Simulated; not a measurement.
The calculation's input:

```
crystal:
  lattice:
    - [12.214, 0.0, 0.0]
    - [0.0, 3.0371, 0.0]
    - [-5.5439555836, 0.0, 22.520034952]
  atoms:
    - { symbol: Ga, position: [0.0905, 0.0, 0.19865] }
    - { symbol: Ga, position: [0.9095, 0.0, 0.05135] }
    - { symbol: Ga, position: [0.65866, 0.0, 0.078505] }
    - { symbol: Ga, position: [0.34134, 0.0, 0.171495] }
    - { symbol: O, position: [0.1645, 0.0, 0.02745] }
    - { symbol: O, position: [0.8355, 0.0, 0.22255] }
    - { symbol: O, position: [0.1733, 0.0, 0.1408] }
    - { symbol: O, position: [0.8267, 0.0, 0.1092] }
    - { symbol: O, position: [0.4959, 0.0, 0.06415] }
    - { symbol: O, position: [0.5041, 0.0, 0.18585] }
    - { symbol: Ga, position: [0.5905, 0.5, 0.19865] }
    - { symbol: Ga, position: [0.4095, 0.5, 0.05135] }
    - { symbol: Ga, position: [0.15866, 0.5, 0.078505] }
    - { symbol: Ga, position: [0.84134, 0.5, 0.171495] }
    - { symbol: O, position: [0.6645, 0.5, 0.02745] }
    - { symbol: O, position: [0.3355, 0.5, 0.22255] }
    - { symbol: O, position: [0.6733, 0.5, 0.1408] }
    - { symbol: O, position: [0.3267, 0.5, 0.1092] }
    - { symbol: O, position: [0.9959, 0.5, 0.06415] }
    - { symbol: O, position: [0.0041, 0.5, 0.18585] }
    - { symbol: Ga, position: [0.0905, 0.0, 0.44865] }
    - { symbol: Ga, position: [0.9095, 0.0, 0.30135] }
    - { symbol: Ga, position: [0.65866, 0.0, 0.328505] }
    - { symbol: Ga, position: [0.34134, 0.0, 0.421495] }
    - { symbol: O, position: [0.1645, 0.0, 0.27745] }
    - { symbol: O, position: [0.8355, 0.0, 0.47255] }
    - { symbol: O, position: [0.1733, 0.0, 0.3908] }
    - { symbol: O, position: [0.8267, 0.0, 0.3592] }
    - { symbol: O, position: [0.4959, 0.0, 0.31415] }
    - { symbol: O, position: [0.5041, 0.0, 0.43585] }
    - { symbol: Ga, position: [0.5905, 0.5, 0.44865] }
    - { symbol: Ga, position: [0.4095, 0.5, 0.30135] }
    - { symbol: Ga, position: [0.15866, 0.5, 0.328505] }
    - { symbol: Ga, position: [0.84134, 0.5, 0.421495] }
    - { symbol: O, position: [0.6645, 0.5, 0.27745] }
    - { symbol: O, position: [0.3355, 0.5, 0.47255] }
    - { symbol: O, position: [0.6733, 0.5, 0.3908] }
    - { symbol: O, position: [0.3267, 0.5, 0.3592] }
    - { symbol: O, position: [0.9959, 0.5, 0.31415] }
    - { symbol: O, position: [0.0041, 0.5, 0.43585] }
    - { symbol: Al, position: [0.0905, 0.0, 0.69865] }
    - { symbol: Al, position: [0.9095, 0.0, 0.55135] }
    - { symbol: Ga, position: [0.65866, 0.0, 0.578505] }
    - { symbol: Ga, position: [0.34134, 0.0, 0.671495] }
    - { symbol: O, position: [0.1645, 0.0, 0.52745] }
    - { symbol: O, position: [0.8355, 0.0, 0.72255] }
    - { symbol: O, position: [0.1733, 0.0, 0.6408] }
    - { symbol: O, position: [0.8267, 0.0, 0.6092] }
    - { symbol: O, position: [0.4959, 0.0, 0.56415] }
    - { symbol: O, position: [0.5041, 0.0, 0.68585] }
    - { symbol: Ga, position: [0.5905, 0.5, 0.69865] }
    - { symbol: Ga, position: [0.4095, 0.5, 0.55135] }
    - { symbol: Ga, position: [0.15866, 0.5, 0.578505] }
    - { symbol: Ga, position: [0.84134, 0.5, 0.671495] }
    - { symbol: O, position: [0.6645, 0.5, 0.52745] }
    - { symbol: O, position: [0.3355, 0.5, 0.72255] }
    - { symbol: O, position: [0.6733, 0.5, 0.6408] }
    - { symbol: O, position: [0.3267, 0.5, 0.6092] }
    - { symbol: O, position: [0.9959, 0.5, 0.56415] }
    - { symbol: O, position: [0.0041, 0.5, 0.68585] }
    - { symbol: Al, position: [0.0905, 0.0, 0.94865] }
    - { symbol: Al, position: [0.9095, 0.0, 0.80135] }
    - { symbol: Ga, position: [0.65866, 0.0, 0.828505] }
    - { symbol: Ga, position: [0.34134, 0.0, 0.921495] }
    - { symbol: O, position: [0.1645, 0.0, 0.77745] }
    - { symbol: O, position: [0.8355, 0.0, 0.97255] }
    - { symbol: O, position: [0.1733, 0.0, 0.8908] }
    - { symbol: O, position: [0.8267, 0.0, 0.8592] }
    - { symbol: O, position: [0.4959, 0.0, 0.81415] }
    - { symbol: O, position: [0.5041, 0.0, 0.93585] }
    - { symbol: Ga, position: [0.5905, 0.5, 0.94865] }
    - { symbol: Ga, position: [0.4095, 0.5, 0.80135] }
    - { symbol: Ga, position: [0.15866, 0.5, 0.828505] }
    - { symbol: Ga, position: [0.84134, 0.5, 0.921495] }
    - { symbol: O, position: [0.6645, 0.5, 0.77745] }
    - { symbol: O, position: [0.3355, 0.5, 0.97255] }
    - { symbol: O, position: [0.6733, 0.5, 0.8908] }
    - { symbol: O, position: [0.3267, 0.5, 0.8592] }
    - { symbol: O, position: [0.9959, 0.5, 0.81415] }
    - { symbol: O, position: [0.0041, 0.5, 0.93585] }
scf:
  occupations: { method: fixed }
  n_extra_bands: 4
output:
  forces: true
  stress: true
  write_density: true
  write_potential: true
  elf: true
  volumetric_format: npy
kpoints:
  mp_grid: { grid: [1, 4, 1] }
hamiltonian:
  xc: pbesol
relax:
  f_tol: 0.02
  max_steps: 120
  cell: { fix: [a, b, gamma] }
```

Run with:

```sh
dft run input.yaml --threads 8 --pin off --max-ram 23552MiB --backend cpu --events-out ev --progress --plain --runs-dir out
```

The fields are those of the relaxed geometry.

Method: DFT PBEsol, scalar-relativistic, plane waves, PAW.

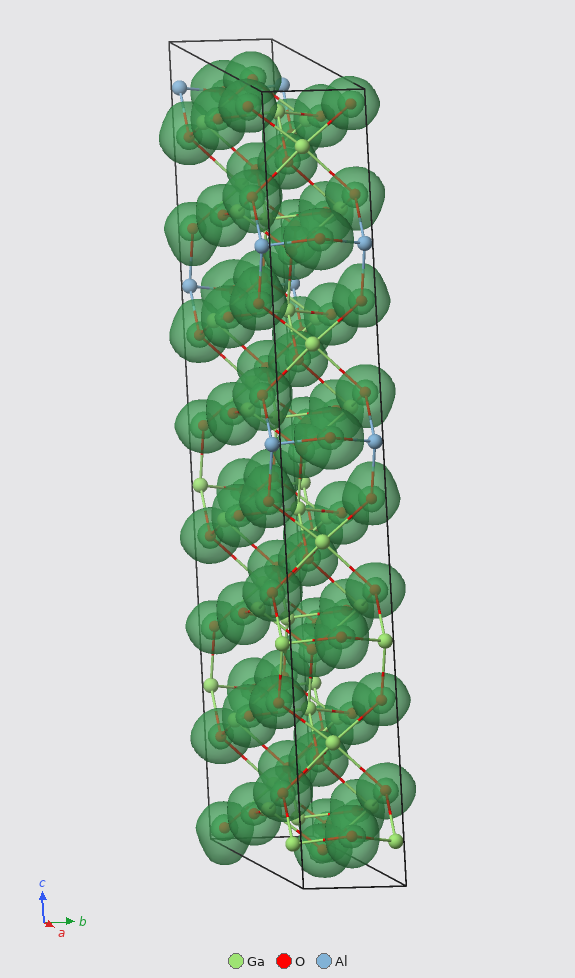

AlGa₇O₁₂ (interface cell). Isosurface of the electron localisation function at 0.7 (green), seen slightly off an axis. Core shells and regions of very low density are left out. Sticks mark near contacts.

What do the ELF domains correspond to?

At this value the surface marks out ten regions on O in which the atom's valence shell and bonds are merged and 38 regions wrapped around O (the valence shell of each), counted in one cell of 80 atoms. Regions shared between cells count once. Along the contacts the grid gives the following. Al–O (1.77 Å): the ELF peaks at about 0.85 in the valence shell of O, 0.7 Å from its nucleus, and is about 0.85 at the midpoint. Ga–O (1.83 Å): the ELF peaks at about 0.80 in the valence shell of O, 0.6 Å from its nucleus, and is about 0.40 at the midpoint.

Metal or insulator at this level of theory?

It is gapped, with a Kohn–Sham gap of 2.4 eV on the k-point mesh, an upper bound to the gap of this method.

Time and hardware: the PBEsol cell relaxation behind this (80 atoms in its input) took 6.9 min of wall time on 8 threads of Intel Xeon at 2.5 GHz (Skylake/Cascade Lake), with a peak memory of 4.6 GiB. The host was shared, so the time is rough. The program was a development build.
